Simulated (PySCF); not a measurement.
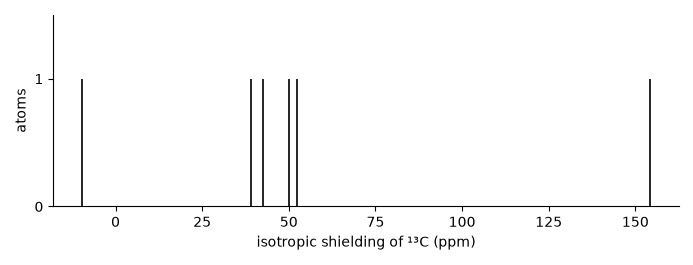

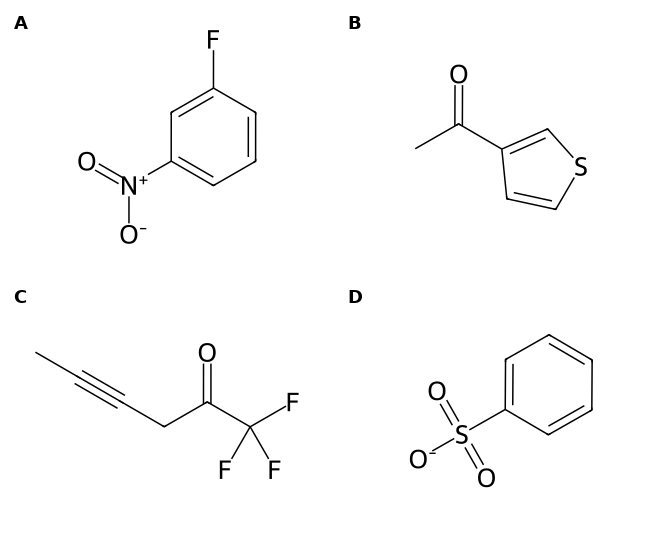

The sticks are computed shieldings of one of the molecules, for one fixed geometry (PBE0-D3(BJ)/def2-SVP) without averaging over rotations. Low shielding means a high chemical shift. Method: GIAO PBE0/pcSseg-1 NMR shielding, non-relativistic, IEF-PCM cyclohexane (PySCF 2.14.0).

Which molecule gives this pattern?

B, `CC(=O)c1ccsc1`. Its 6 C atoms give lines at −9.8, 39.2, 42.5, 50.1, 52.3, 154.3 ppm.

Time and hardware: 4 timed runs behind this (PBE0/pcSseg-1 NMR shielding) needed 31 to 67 s of wall time each, on one thread of Intel Xeon Platinum 8259CL (where recorded). Some shared hosts.
